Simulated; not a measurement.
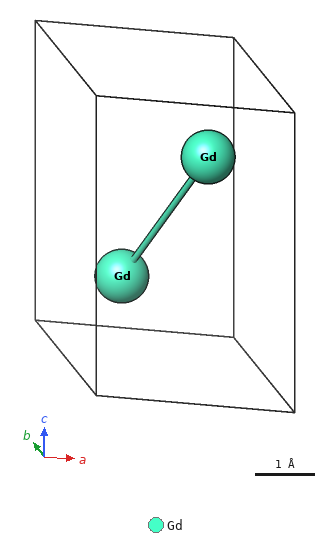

*The input geometry (ball-and-stick view of the cell of the calculation, seen at an oblique angle).*

Near neighbours in the crystal (not all of them lie inside the picture): Gd has 12 Gd at 3.44 to 3.49 Å.

## Single-point calculation, with input and output: Gd

The run: single-point calculation of Gd (P6₃/mmc, 2 atoms in the cell). Method and program: DFT, LDA, all-electron PAW with datasets made for the crystal, scalar-relativistic, spin-polarised.

It belongs to a series of runs on one base structure; here: crystal datasets. Figures and captions count atoms from 1; the log counts them from 0 in places.

**Log**
```
hamiltonian.pseudopotentials.datasets: crystal makes datasets for this crystal and solves the spheres of its atoms anew in each pass: cutoff 280.0 eV, the density's 1120.0 eV; recipe be204c884c44.33, for an error of 0.50 meV an atom under PBE, 1.0 meV for the cell; an energy difference from a run of another recipe may be off by several times the error for the cell, under r2SCAN by more, where some 0.1 meV an atom stays at smaller errors; Gd in spheres of 1.376 Å, 18 of its electrons in bands
band count auto-derived: 35 (N_el = 36.0; filled up to band 18; 30 by the electrons, moments and atoms)
Engine: dft, aarch64-unknown-linux-gnu
Pseudopotentials: kind: all_electron
Pseudopotential: Gd, paw, valence charge 18, recommended cutoff 280 eV (normal), crystal/all_electron/lda/scalar/gaussian/Gd, Koelling and Harmon's equation, gaussian nucleus
Functional definition: SPW92
  exchange = slater_x
  correlation = pw_c
a search for the magnetic state begins, with frozen cores and fixed partial waves. It gives no result and prints no iterations
Crystal: 2 atoms, lattice volume = 58.731 Å³
Basis set: ecut = 280 eV, 615 PW (Γ)
Bands: 35, of which v1, the nominal top of the filled ones, is band 18 counted from 1 (17 counted from 0)
Symmetry: 24 space group operations
Space group: P63/mmc (ITA 194), of the structure as read, at distance tolerance 3.9e-5 Å
Magnetic group: BNS 194.263 (UNI 1493), of the structure as read, at distance tolerance 3.9e-5 Å
k-points: 150 of 2304
Non-local potential: Gd, projectors of the file, l = 0: 2, l = 1: 2, l = 2: 1, l = 3: 2
PAW form: soft (Blöchl's): semilocal exchange-correlation on the pseudo side does not see the compensation charge
PAW one-centre angular grid: Gd, 590 points (default); XC on its mesh's 1837 points in the sphere
Initial density: read from a saved state, or passed on in memory by an earlier SCF of this step, an earlier step, the calling program or the single point that the run made first
Starting moments: Σ|m| = 14 μB on 2 of 2 sites; this step starts from the density that it was given
Initial wavefunctions: pseudopotential atomic-orbital guess
Functional: x = slater, c = lda
iter 1 solved again at ethr=1.73e-4 eV; its pass at ethr=1.00e-1 eV (dr2=6.21e-2 eV) is discarded
SCF iter   1: F=—  HF=-612976.162292 eV  |F-HF|=—  |Δ(HF+E_count)|=         —  Δρ=9.46e-3 (↑4.22e-3 ↓9.46e-3)  dr2=4.57e-2  dr2_m=2.08e-2  M=14.638 μB ∫|m|=14.638 μB  β_m=0.30  ethr=1.73e-4  ⟨swp⟩=4.0  Hψ=60252  notcnv=0
preconditioner: auto → Kerker (q_TF=auto, 2.515 Å⁻¹)  [metal: Δε(μ)=0.002 eV  Ē_g=13.067 eV  σ=0.050 eV  W_gap=0.01  n_scr=22 (ndim 8)  ℏωp=27.4 eV  f_vac=0.000  D(μ)=5.81/eV (n_scr^D=72)]
spin=Collinear: Kerker preconditioning applied to the charge; magnetization (m = ρ↑ − ρ↓) channel mixes plain (no charge-response kernel on spin).
SCF iter   2: F=—  HF=-612976.142945 eV  |F-HF|=—  |Δ(HF+E_count)|=   1.93e-2  Δρ=4.53e-3 (↑3.86e-3 ↓4.53e-3)  dr2=2.52e-2  dr2_m=6.35e-4  M=14.874 μB ∫|m|=14.874 μB  β_m=0.31  ethr=1.27e-4  ⟨swp⟩=3.0  Hψ=24081  notcnv=0  defer=3
SCF iter   3: F=—  HF=-612976.137013 eV  |F-HF|=—  |Δ(HF+E_count)|=   5.93e-3  Δρ=2.63e-3 (↑2.63e-3 ↓2.03e-3)  dr2=6.80e-3  dr2_m=1.42e-4  M=14.838 μB ∫|m|=14.838 μB  β_m=0.47  ethr=7.00e-5  ⟨swp⟩=2.0  Hψ=18188  notcnv=0
iter 4 solved again at ethr=1.23e-6 eV; its pass at ethr=1.89e-5 eV (dr2=4.44e-4 eV) is discarded
SCF iter   4: F=—  HF=-612976.136047 eV  |F-HF|=—  |Δ(HF+E_count)|=   9.66e-4  Δρ=7.54e-4 (↑7.54e-4 ↓2.43e-4)  dr2=4.11e-4  dr2_m=4.42e-5  M=14.833 μB ∫|m|=14.833 μB  β_m=0.61  ethr=1.23e-6  ⟨swp⟩=2.1  Hψ=39318  notcnv=0
SCF iter   5: F=—  HF=-612976.135256 eV  |F-HF|=—  |Δ(HF+E_count)|=   7.91e-4  Δρ=3.29e-4 (↑2.12e-4 ↓3.29e-4)  dr2=1.79e-5  dr2_m=3.14e-5  M=14.828 μB ∫|m|=14.828 μB  β_m=0.68  ethr=1.14e-6  ⟨swp⟩=2.5  Hψ=17033  notcnv=0
SCF iter   6: F=—  HF=-612976.135367 eV  |F-HF|=—  |Δ(HF+E_count)|=   1.11e-4  Δρ=4.45e-4 (↑1.41e-4 ↓4.45e-4)  dr2=7.78e-5  dr2_m=3.49e-5  M=14.821 μB ∫|m|=14.821 μB  β_m=0.68  ethr=4.97e-8  ⟨swp⟩=3.4  Hψ=27381  notcnv=0
SCF iter   7: F=—  HF=-612976.135381 eV  |F-HF|=—  |Δ(HF+E_count)|=   1.43e-5  Δρ=3.13e-4 (↑9.78e-5 ↓3.13e-4)  dr2=4.25e-5  dr2_m=1.71e-5  M=14.819 μB ∫|m|=14.819 μB  β_m=0.84  ethr=4.97e-8  ⟨swp⟩=2.0  Hψ=16339  notcnv=0
SCF iter   8: F=—  HF=-612976.135383 eV  |F-HF|=—  |Δ(HF+E_count)|=   1.68e-6  Δρ=1.68e-5 (↑1.68e-5 ↓1.30e-5)  dr2=9.33e-8  dr2_m=8.58e-8  M=14.818 μB ∫|m|=14.818 μB  β_m=0.92  ethr=4.97e-8  ⟨swp⟩=3.2  Hψ=20734  notcnv=0
SCF iter   9: F=—  HF=-612976.135383 eV  |F-HF|=—  |Δ(HF+E_count)|=   3.14e-7  Δρ=7.30e-6 (↑4.90e-6 ↓7.30e-6)  dr2=2.28e-8  dr2_m=1.40e-8  M=14.817 μB ∫|m|=14.817 μB  β_m=0.96  ethr=2.59e-10  ⟨swp⟩=3.5  Hψ=19295  notcnv=0
SCF iter  10: F=-612976.135383 eV  HF=-612976.135383 eV  |F-HF|=1.87e-8  |Δ(HF+E_count)|=   4.66e-8  Δρ=5.66e-6 (↑3.49e-6 ↓5.66e-6)  dr2=1.61e-8  dr2_m=8.28e-9  M=14.817 μB ∫|m|=14.817 μB  ethr=6.32e-11  ⟨swp⟩=3.0  Hψ=19106  notcnv=0
SCF 1 converged in 10 iterations: F = -612976.135384 eV  dr2 = 1.61e-8
  Residual-converged pass: ⟨swp⟩=3.0  Hψ=15034  notcnv=0  max |occ|·‖R‖ = 5.3e-6 eV (tolerance 5.3e-6 eV)  dr2=1.64e-8  dr2_m=8.36e-9  dr2_onsite=3.84e-8  max |Δocc| = 7.4e-10
  greatest PAW one-centre occupation: 0.995 electrons in one spin orbital (limit 2), on the Gd atom at site 1 (counted from 0), in its partial waves of l = 0
```

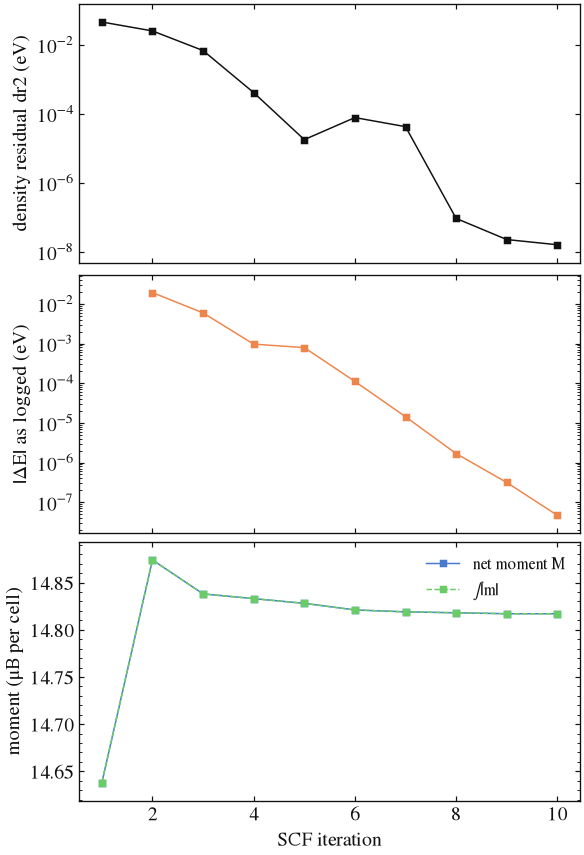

*Convergence of the self-consistent field: density residual dr2, size of the energy change and magnetic moment against the SCF iteration.*

The residual comes down, with one marked jump up, by a factor of about 4, at step 6. The net moment goes from 14.6 to 14.8 μB per cell.

```
SCF converged after 10 iterations
Magnetization: 14.8169 μB (25.4084 up, 10.5916 down)
Absolute magnetization: 14.8169 μB (∫|ρ↑−ρ↓|)
Spin contamination: -0.0134 ħ² per cell (⟨S²⟩ above its minimum at these occupations)
Per-site moments (μB) at R_I (Å): [(7.202703744345337, 1.4193637982527518), (7.202703744345336, 1.4193637982527518)]
Free energy (F): -612976.135384 eV
Harris-Foulkes:  -612976.135384 eV  (|F-HF|=1.87e-8)
Internal energy: -612976.098087 eV  (E = F + TS)
E sigma→0 (E₀):  -612976.116735 eV
Entropy (-TS):   -0.037296 eV (-18.648 meV/atom)
Past the cutoff: the bands carry plane waves up to 1.75 times it, of which those up to 1.5 times it add -0.000617 eV an atom, each by itself; the spheres take 0.000527 eV an atom off the energy for waves past 1.75 times it
By the cutoff:   a pressure is off by up to 0.007 GPa (1.2 times the spheres' own share and the shells' term, over an atom's volume, and 0.004 GPa: a bound that held against runs at twice the plane waves)
Past the cutoffs: a stress includes 0.0030 GPa for waves and charges beyond them, in addition to the slope of what the spheres take
In the spheres:  the bands' charges fall short by 1.3e-6 e at most (sound up to 1e-3)
Fermi energy:    15.920891 eV
--- Per-component energies (eV) ---
  E_band       = 78.512395
  E_kinetic    = 503.022448
  E_local      = -3319.840134  (includes V_loc(G=0)·N_el)
  E_nonlocal   = 245.536940
  E_hartree    = 1602.691700
  E_xc         = -237.624676
  E_vxc        = -309.949533  (∫ρ·V_xc dr)
  E_paw        = -618369.324755  (= ΣΔE_a)
  E_vpaw       = -11212.371089  (= ΣTr[D̂ρ^β])
  E_ewald      = -4367.300062
  E_smearing   = -0.037296  (= −TS)
  E_closure    = 10966.740452  (closes the sum)
  Σ components = -612976.135384   (vs F -612976.135384, Δ=0.00e0)
  The terms above E_closure are by the made datasets' own strengths, without shells solved beside the bands.
--- Forces (eV/Å), atoms counted from 1 ---
  atom   1  Gd     0.00000000     0.00000000     0.00000000
  atom   2  Gd     0.00000000     0.00000000     0.00000000
  max |Σ_I F_I| component: 1.85e-17 eV/Å
--- Stress (GPa, compression-positive) ---
       -0.025953       0.000000       0.000000
        0.000000      -0.025953       0.000000
        0.000000       0.000000       0.001447
  P = ⅓ Tr σ = -0.0168 GPa (-0.168 kbar)
--- Band table (eV; the first three rows and the last of 300) ---
  k-point 0 ↑: bands = ["-28.9568", "-28.8418", "-6.9589", "-6.0653", "-6.0653", "-5.9165", "-5.9165", "-5.8861", "10.8223", "11.5079", "11.5091", "11.5215", "11.5884", "11.5884", "11.6003", "11.6003", "11.6212", "11.6212", "11.6405", "11.6824", "11.6824", "11.7156", "11.7225", "13.3513", "17.3599", "17.3599", "17.5074", "17.6377", "18.0794", "18.0794", "18.7868"]
  k-point 1 ↑: bands = ["-28.9534", "-28.8453", "-6.9293", "-6.0608", "-6.0608", "-5.9218", "-5.9211", "-5.9211", "10.9234", "11.4956", "11.5181", "11.5251", "11.5753", "11.5753", "11.6123", "11.6123", "11.6176", "11.6176", "11.6381", "11.6889", "11.6889", "11.7158", "11.7223", "13.3419", "17.3039", "17.3039", "17.4246", "17.4531", "17.9990", "17.9990", "18.9508"]
  k-point 2 ↑: bands = ["-28.9435", "-28.8554", "-6.8434", "-6.0481", "-6.0481", "-6.0232", "-5.9341", "-5.9341", "11.2140", "11.4881", "11.5091", "11.5443", "11.5630", "11.5630", "11.5946", "11.5946", "11.6310", "11.6417", "11.6417", "11.6992", "11.6992", "11.7164", "11.7217", "13.2829", "17.0394", "17.2024", "17.2092", "17.2092", "17.7993", "17.7993", "19.3598"]
  k-point 149 ↓: bands = ["-25.8214", "-25.8195", "-4.5662", "-4.5610", "-4.3049", "-4.2371", "-3.7701", "-3.7566", "15.4530", "15.4733", "15.8164", "15.9401", "16.4017", "16.4156", "16.4527", "16.4654", "16.4839", "16.5005", "16.6096", "16.6101", "16.7052", "16.7052", "16.8588", "16.8606", "17.0002", "17.0450", "17.6950", "17.7586", "19.5882", "19.9991", "22.3884"]
```

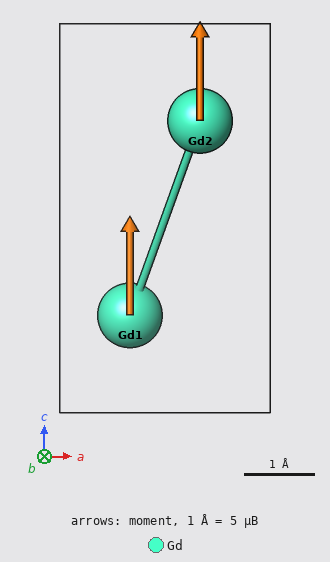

*Magnetic moments of the sites as orange arrows (ball-and-stick view of the cell of the calculation, along the b axis; atoms are numbered from 1 in the order of the input); small moments hardly show. The run is collinear, so the axis drawn is arbitrary.*

Site moments: Gd1, Gd2 (7.20 μB). They are counted near the atoms and needn't add up to the moment of the cell.

The run was set up as follows.

**The input**
```yaml
crystal:
  lattice:
    - [3.4855381461, 0.0, 0.0]
    - [-1.742769073, 3.0185645804, 0.0]
    - [0.0, 0.0, 5.5821177949]
  atoms:
    - { symbol: Gd, position: [0.3333333333, 0.6666666667, 0.25], spin: 7.0 }
    - { symbol: Gd, position: [0.6666666667, 0.3333333333, 0.75], spin: 7.0 }
magnetization:
  spin_polarized: true
kpoints:
  mp_grid: { grid: [16, 16, 9] }
scf:
  occupations: { method: fermi_dirac, width: 0.05 }
hamiltonian:
  xc: lda
  pseudopotentials: { kind: all_electron, datasets: crystal }
output:
  forces: true
  stress: true
  eigenvalues: true
```

Launch command:
```bash
dft run input.yaml --threads 4 --pin off --max-ram 10240MiB --backend cpu --events-out ev --progress --plain --runs-dir out
```

**Key numbers**

| quantity | value |
| --- | --- |
| outcome | converged |
| space group (tolerance 0.01 Å) | P6₃/mmc (194) |
| electrons in bands (core shells apart) | 36 |
| free energy | −612976.1354 eV |
| Fermi energy | 15.921 eV |
| net moment of the cell | 14.82 μB |
| integrated absolute moment | 14.82 μB |
| pressure | −0.02 GPa |
| largest force (length of the vector) | under 0.001 eV/Å |
| hardware | 4 threads of Arm Neoverse V1, 24 GiB of memory available, shared host |
| wall time | 33 s (CPU time 2.1 min) |
| peak memory | 1.5 GiB |
